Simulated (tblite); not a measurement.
**Geometry relaxation of C₅H₁₂O₂Si**

System: C₅H₁₂O₂Si.
Method: GFN2-xTB geometry optimisation, gas phase (tblite 0.8.0).

It belongs to a series of runs on one base structure; here: H on Si replaced by OiPr.

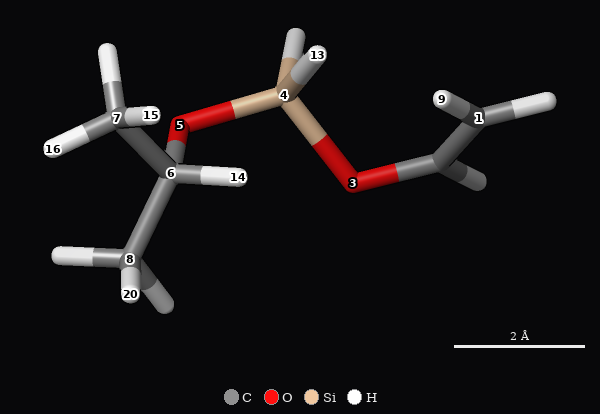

Figure 1. The structure as given in the input (stick view, seen at a tilt; atoms are numbered from 1 in the order of the input). Bond lengths as drawn: C–C 1.34 to 1.52 Å, C–H 1.09 to 1.13 Å, C–O 1.37 to 1.38 Å, H–Si 1.46 to 1.49 Å and O–Si 1.70 to 1.76 Å.

**The input**
```
{"job": {"kind": "relax", "xc": "GFN2-xTB", "basis": "xTB"}, "charge": 0, "multiplicity": 1}
C      3.407400    -0.446100     0.499900
C      2.773900    -1.464000    -0.107700
O      1.414600    -1.396500    -0.301500
Si     0.872900     0.026800    -1.190400
O     -0.816000     0.091100    -1.344200
C     -1.408200     0.269500    -0.106000
C     -2.033200     1.650100    -0.146400
C     -2.437300    -0.731300     0.250400
H      2.838900     0.435200     0.822500
H      4.479900    -0.473500     0.683400
H      3.362300    -2.346300    -0.413600
H      1.555900    -0.035500    -2.479700
H      1.348100     1.184300    -0.386700
H     -0.557800     0.308500     0.631600
H     -1.709100     2.208000     0.775000
H     -3.139600     1.559100    -0.140200
H     -1.736800     2.193500    -1.067900
H     -3.346600    -0.697600    -0.398100
H     -2.077500    -1.791300     0.297000
H     -2.797000    -0.533500     1.300300
```

The first line tells a small driver script what to run in tblite; the rest is the geometry in Å.

Machine: 1 CPU thread, shared host.

Launch command:
```bash
OMP_NUM_THREADS=1 python <driver script> task.json out
```

**Output**
```
step      E/eV     max force
  0    -727.06358    3.310
  1    -727.45241    1.585
  2    -727.61639    0.997
  3    -727.70149    0.891
  4    -727.77432    0.625
  5    -727.82251    0.514
  6    -727.85921    0.462
  7    -727.90002    0.441
  8    -727.92400    0.493
  9    -727.94807    0.416
 10    -727.97565    0.424
 11    -728.00911    0.419
 12    -728.04679    0.399
 13    -728.08363    0.461
 14    -728.11409    0.460
 15    -728.14050    0.498
 16    -728.15988    0.325
 17    -728.17128    0.220
 18    -728.17930    0.194
 19    -728.18490    0.158
 20    -728.19002    0.189
 21    -728.19491    0.173
 22    -728.19878    0.122
 23    -728.20181    0.116
 24    -728.20467    0.133
 25    -728.20779    0.151
 26    -728.21115    0.124
 27    -728.21427    0.127
 28    -728.21669    0.142
 29    -728.21877    0.108
 30    -728.22082    0.140
 31    -728.22254    0.099
 32    -728.22389    0.083
 33    -728.22503    0.084
 34    -728.22610    0.099
 35    -728.22723    0.091
 36    -728.22831    0.084
 37    -728.22925    0.082
 38    -728.23000    0.075
 39    -728.23061    0.064
 40    -728.23120    0.048
 41    -728.23192    0.061
 42    -728.23281    0.070
 43    -728.23382    0.071
 44    -728.23494    0.074
 45    -728.23632    0.085
 46    -728.23808    0.106
 47    -728.24000    0.103
 48    -728.24186    0.100
 49    -728.24373    0.111
 50    -728.24591    0.108
 51    -728.24879    0.148
 52    -728.25206    0.151
 53    -728.25460    0.134
 54    -728.25549    0.195
 55    -728.25878    0.126
 56    -728.26149    0.113
 57    -728.26568    0.149
 58    -728.26967    0.169
 59    -728.27349    0.247
 60    -728.27670    0.175
 61    -728.28084    0.151
 62    -728.28486    0.149
 63    -728.28756    0.136
 64    -728.29064    0.156
 65    -728.29305    0.125
 66    -728.29539    0.108
 67    -728.29800    0.100
 68    -728.30032    0.095
 69    -728.30254    0.091
 70    -728.30512    0.110
 71    -728.30790    0.120
 72    -728.31033    0.124
 73    -728.30923    0.311
 74    -728.31442    0.111
 75    -728.31660    0.106
 76    -728.32489    0.120
 77    -728.32736    0.115
 78    -728.33124    0.093
 79    -728.33330    0.096
 80    -728.33567    0.139
 81    -728.33763    0.125
 82    -728.34041    0.081
 83    -728.34220    0.076
 84    -728.34305    0.076
 85    -728.34382    0.106
 86    -728.34479    0.081
 87    -728.34593    0.095
 88    -728.34714    0.098
 89    -728.34835    0.086
 90    -728.34927    0.073
 91    -728.34994    0.059
 92    -728.35067    0.057
 93    -728.35133    0.052
 94    -728.35171    0.037
 95    -728.35190    0.034
 96    -728.35209    0.035
 97    -728.35244    0.046
 98    -728.35295    0.051
 99    -728.35351    0.043
100    -728.35392    0.047
101    -728.35424    0.048
102    -728.35462    0.046
103    -728.35521    0.047
104    -728.35597    0.053
105    -728.35675    0.059
106    -728.35740    0.055
107    -728.35798    0.065
108    -728.35856    0.073
109    -728.35926    0.066
110    -728.35982    0.061
111    -728.36045    0.075
112    -728.36123    0.067
113    -728.36214    0.067
114    -728.36309    0.075
115    -728.36420    0.079
116    -728.36578    0.136
117    -728.36826    0.156
118    -728.37199    0.160
119    -728.35951    0.774
120    -728.37679    0.098
121    -728.37941    0.101
122    -728.38304    0.444
123    -728.38700    0.138
124    -728.38981    0.159
125    -728.39134    0.475
126    -728.39689    0.161
127    -728.39971    0.148
128    -728.40214    0.394
129    -728.40682    0.090
130    -728.40850    0.082
131    -728.40787    0.438
132    -728.41142    0.097
133    -728.41238    0.088
134    -728.41491    0.218
135    -728.41634    0.065
136    -728.41713    0.063
137    -728.41876    0.121
138    -728.42013    0.159
139    -728.42186    0.119
140    -728.42356    0.178
141    -728.42484    0.111
142    -728.42623    0.131
143    -728.42742    0.089
144    -728.42830    0.065
145    -728.42875    0.044
146    -728.42919    0.044
147    -728.42948    0.036
148    -728.42973    0.070
149    -728.42993    0.054
150    -728.43011    0.038
151    -728.43024    0.031
152    -728.43036    0.016
153    -728.43042    0.018
154    -728.43047    0.019
155    -728.43052    0.019
156    -728.43057    0.018
157    -728.43062    0.014
158    -728.43066    0.014
159    -728.43071    0.015
160    -728.43077    0.017
161    -728.43084    0.020
162    -728.43091    0.019
163    -728.43097    0.016
164    -728.43103    0.024
165    -728.43112    0.027
166    -728.43123    0.025
167    -728.43133    0.021
168    -728.43141    0.017
169    -728.43146    0.016
170    -728.43150    0.013
171    -728.43154    0.015
172    -728.43158    0.013
173    -728.43162    0.012
174    -728.43165    0.013
175    -728.43167    0.010
176    -728.43169    0.009
```

**Trajectory as extended XYZ (Å, eV, eV/Å), 5 of the 177 frames kept, from step=0 to step=176**
```
20
Properties=species:S:1:pos:R:3:forces:R:3 step=0 energy=-727.06358
C     3.4074   -0.4461    0.4999   -0.1810  -0.5520  -0.2190
C     2.7739   -1.4640   -0.1077    0.4090   1.2730   0.8990
O     1.4146   -1.3965   -0.3015    0.1260   1.2390  -1.4220
Si    0.8729    0.0268   -1.1904   -0.4700  -1.2870   0.3270
O    -0.8160    0.0911   -1.3442    3.0180  -1.1050  -0.7900
C    -1.4082    0.2695   -0.1060    0.6890   1.1860   0.7520
C    -2.0332    1.6501   -0.1464   -0.6580   1.2610   0.7770
C    -2.4373   -0.7313    0.2504   -1.4590  -1.8450   1.3560
H     2.8389    0.4352    0.8225    0.6630  -0.6640  -0.0980
H     4.4799   -0.4735    0.6834   -0.5060   0.0150  -0.0370
H     3.3623   -2.3463   -0.4136   -0.9330   0.3190   0.0040
H     1.5559   -0.0355   -2.4797   -0.4640   0.0070   0.0990
H     1.3481    1.1843   -0.3867   -0.4080  -0.1800  -0.4030
H    -0.5578    0.3085    0.6316   -1.0810  -0.3630   0.0880
H    -1.7091    2.2080    0.7750   -0.4870  -0.1930  -1.0420
H    -3.1396    1.5591   -0.1402    0.6680   0.2860  -0.0090
H    -1.7368    2.1935   -1.0679   -0.0880  -0.3250   0.7620
H    -3.3466   -0.6976   -0.3981    0.9090   0.0080   0.2670
H    -2.0775   -1.7913    0.2970   -0.0500   0.9040  -0.3800
H    -2.7970   -0.5335    1.3003    0.3030   0.0150  -0.9310
20
Properties=species:S:1:pos:R:3:forces:R:3 step=44 energy=-728.23494
C     3.6559   -0.5354    0.6049   -0.0200  -0.0280   0.0120
C     2.8863   -1.3644   -0.0779   -0.0220   0.0210  -0.0470
O     1.6701   -1.0921   -0.5751   -0.0550   0.0140   0.0170
Si    0.8984    0.1322   -1.3218    0.0240   0.0480   0.0290
O    -0.6788   -0.0216   -1.0452    0.0270  -0.0100  -0.0050
C    -1.4591    0.2875    0.0906    0.0280  -0.0010  -0.0180
C    -2.1032    1.6700   -0.0882    0.0020   0.0330  -0.0100
C    -2.5158   -0.7974    0.2649    0.0110  -0.0180  -0.0330
H     3.3612    0.4788    0.8075    0.0010  -0.0080  -0.0280
H     4.5998   -0.8688    0.9915    0.0300   0.0310   0.0000
H     3.1882   -2.3894   -0.2724   -0.0220   0.0050   0.0180
H     0.9714   -0.0748   -2.7576   -0.0290  -0.0320   0.0110
H     1.4212    1.4320   -0.8888    0.0050  -0.0270   0.0130
H    -0.8110    0.2965    0.9753    0.0190  -0.0020   0.0130
H    -1.9581    2.2901    0.7905   -0.0110   0.0010   0.0450
H    -3.1687    1.5839   -0.2797   -0.0220  -0.0230  -0.0100
H    -1.6501    2.1663   -0.9408    0.0630   0.0210  -0.0120
H    -3.1675   -0.8021   -0.6043   -0.0680  -0.0070   0.0100
H    -2.0493   -1.7759    0.3397    0.0540   0.0070   0.0500
H    -3.0959   -0.6046    1.1646   -0.0150  -0.0240  -0.0550
20
Properties=species:S:1:pos:R:3:forces:R:3 step=88 energy=-728.34714
C     3.7294   -0.5298    0.3986    0.0480   0.0710  -0.0050
C     2.7540   -1.3545    0.0666   -0.0250  -0.0620   0.0130
O     1.5332   -0.9978   -0.3584    0.0010  -0.0570  -0.0100
Si    0.8893    0.1462   -1.3205    0.0100   0.0890   0.0390
O    -0.6944    0.0893   -1.0677   -0.0150  -0.0370  -0.0210
C    -1.4492    0.3159    0.1016    0.0320   0.0110  -0.0150
C    -2.1285    1.6762   -0.0220    0.0160  -0.0260   0.0380
C    -2.4591   -0.8175    0.2531    0.0370   0.0210  -0.0100
H     3.6076    0.5357    0.3086    0.0410  -0.0290   0.0100
H     4.6666   -0.8995    0.7703   -0.0130   0.0090  -0.0280
H     2.8557   -2.4329    0.1509    0.0080   0.0290   0.0290
H     0.9855   -0.2435   -2.7136   -0.0040  -0.0260  -0.0360
H     1.4561    1.4691   -1.0390    0.0160  -0.0270   0.0200
H    -0.7831    0.3197    0.9754   -0.0280  -0.0110  -0.0030
H    -2.7957    1.8464    0.8181   -0.0130   0.0100  -0.0030
H    -2.6920    1.7060   -0.9495   -0.0610   0.0260  -0.0090
H    -1.3793    2.4629   -0.0474    0.0020   0.0090  -0.0150
H    -3.0854   -0.8742   -0.6320   -0.0400   0.0380  -0.0310
H    -1.9340   -1.7640    0.3579   -0.0210   0.0230   0.0420
H    -3.0819   -0.6430    1.1267    0.0100  -0.0620  -0.0040
20
Properties=species:S:1:pos:R:3:forces:R:3 step=132 energy=-728.41142
C     3.9016   -0.6457   -0.0005    0.0160   0.0110  -0.0230
C     2.7709   -1.2453    0.3274   -0.0130  -0.0840  -0.0050
O     1.5349   -0.9063   -0.0674    0.0110   0.0060   0.0280
Si    0.9394    0.2047   -1.1067    0.0150   0.0150   0.0050
O    -0.6598    0.1417   -0.9835    0.0280   0.0020   0.0200
C    -1.5235    0.3062    0.1190    0.0340   0.0050  -0.0050
C    -2.2074    1.6659    0.0211    0.0440  -0.0180   0.0300
C    -2.5319   -0.8360    0.1020    0.0170   0.0190  -0.0090
H     3.9267    0.2045   -0.6592   -0.0570  -0.0140   0.0250
H     4.8398   -0.9932    0.3888   -0.0030  -0.0330  -0.0070
H     2.7519   -2.1187    0.9753    0.0260   0.0930   0.0010
H     1.1329   -0.2046   -2.4865    0.0030   0.0130  -0.0070
H     1.4903    1.5189   -0.7675   -0.0080   0.0230  -0.0010
H    -0.9461    0.2615    1.0527    0.0040  -0.0090  -0.0250
H    -2.9192    1.7825    0.8312   -0.0500   0.0200   0.0470
H    -2.7266    1.7530   -0.9282   -0.0170  -0.0210  -0.0410
H    -1.4660    2.4559    0.0845    0.0360   0.0550  -0.0220
H    -3.0867   -0.8080   -0.8311   -0.0320  -0.0450  -0.0240
H    -2.0039   -1.7835    0.1714   -0.0470  -0.0120  -0.0070
H    -3.2224   -0.7426    0.9349   -0.0070  -0.0260   0.0200
20
Properties=species:S:1:pos:R:3:forces:R:3 step=176 energy=-728.43169
C     3.9213   -0.7720   -0.1866   -0.0010   0.0000  -0.0010
C     2.8209   -1.1125    0.4599   -0.0020   0.0010  -0.0020
O     1.5722   -0.7210    0.1674    0.0000   0.0010  -0.0020
Si    0.9671    0.2751   -0.9804    0.0060  -0.0050   0.0000
O    -0.6291    0.1227   -0.9244    0.0050  -0.0060   0.0020
C    -1.5522    0.2707    0.1296   -0.0030   0.0020  -0.0020
C    -2.2079    1.6449    0.0327    0.0000   0.0040  -0.0040
C    -2.5802   -0.8514    0.0232   -0.0040  -0.0010  -0.0010
H     3.8890   -0.1158   -1.0376   -0.0040  -0.0010   0.0000
H     4.8785   -1.1482    0.1208    0.0020   0.0060   0.0030
H     2.8426   -1.7760    1.3181   -0.0010   0.0040   0.0000
H     1.2321   -0.1850   -2.3330   -0.0030   0.0000  -0.0010
H     1.4429    1.6312   -0.6920    0.0000  -0.0030   0.0000
H    -1.0262    0.1858    1.0895   -0.0020   0.0000  -0.0010
H    -2.9237    1.7806    0.8389    0.0070  -0.0030   0.0030
H    -2.7220    1.7378   -0.9207    0.0020  -0.0010  -0.0020
H    -1.4502    2.4220    0.0920    0.0030  -0.0010   0.0080
H    -3.1029   -0.7820   -0.9274   -0.0020   0.0040   0.0020
H    -2.0786   -1.8142    0.0721    0.0010  -0.0020   0.0020
H    -3.2987   -0.7821    0.8355   -0.0040   0.0010  -0.0040
```

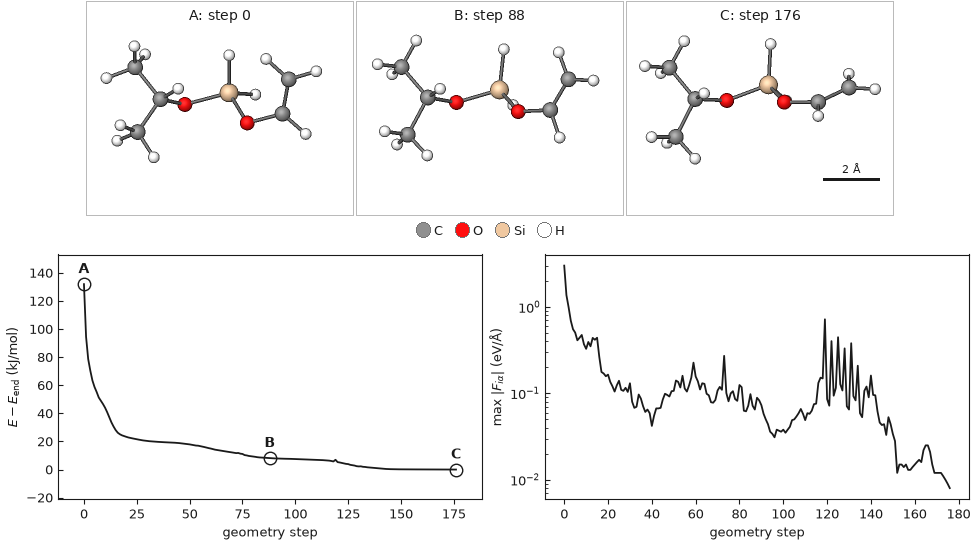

Figure 2. Frames of the relaxation (ball-and-stick view, seen at a tilt) above the curves, on which the letters mark them (steps are counted from 0).

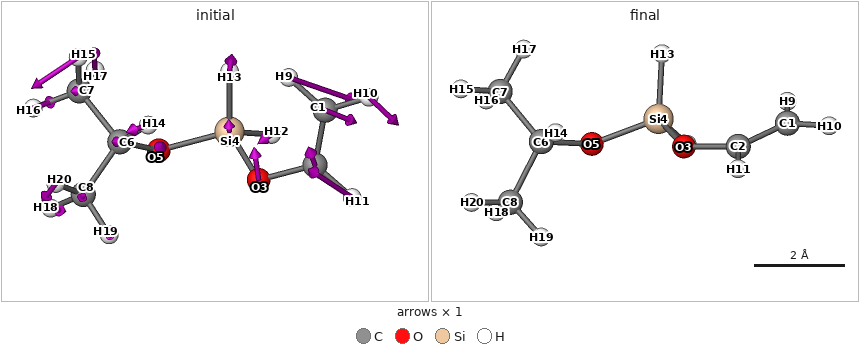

Figure 3. Before (left) and after (right) the relaxation, at one scale (ball-and-stick view, seen at a tilt). The pink arrows give the displacements, at true length. The energy falls by 132.0 kJ/mol in 176 geometry steps. The largest force component goes from 3 to 0.008 eV/Å. The atom that moves furthest after the best rigid fit is H9 (2.24 Å). By element the largest moves are H 2.24 Å, C 0.95 Å, O 0.82 Å, Si 0.33 Å. Distances before and after: O3–Si4 1.763 → 1.636 Å, Si4–O5 1.697 → 1.604 Å, C6–C8 1.479 → 1.526 Å, C8–H20 1.127 → 1.087 Å. Among the angles that change: Si4–O5–C6 110.5° → 131.9°, C2–O3–Si4 114.5° → 132.5°, O5–Si4–H12 112.8° → 100.6°. (Atoms are counted from 1 in the order of the input.)

**Results in brief**

```json
{"quantity": "outcome", "value": "converged"}
{"quantity": "total energy", "value": "−728.4317 eV"}
{"quantity": "wall time", "value": "2.2 s"}
{"quantity": "peak memory", "value": "0.18 GiB"}
```

Hardware: one thread of Arm Neoverse N1. The machine was shared with other jobs.
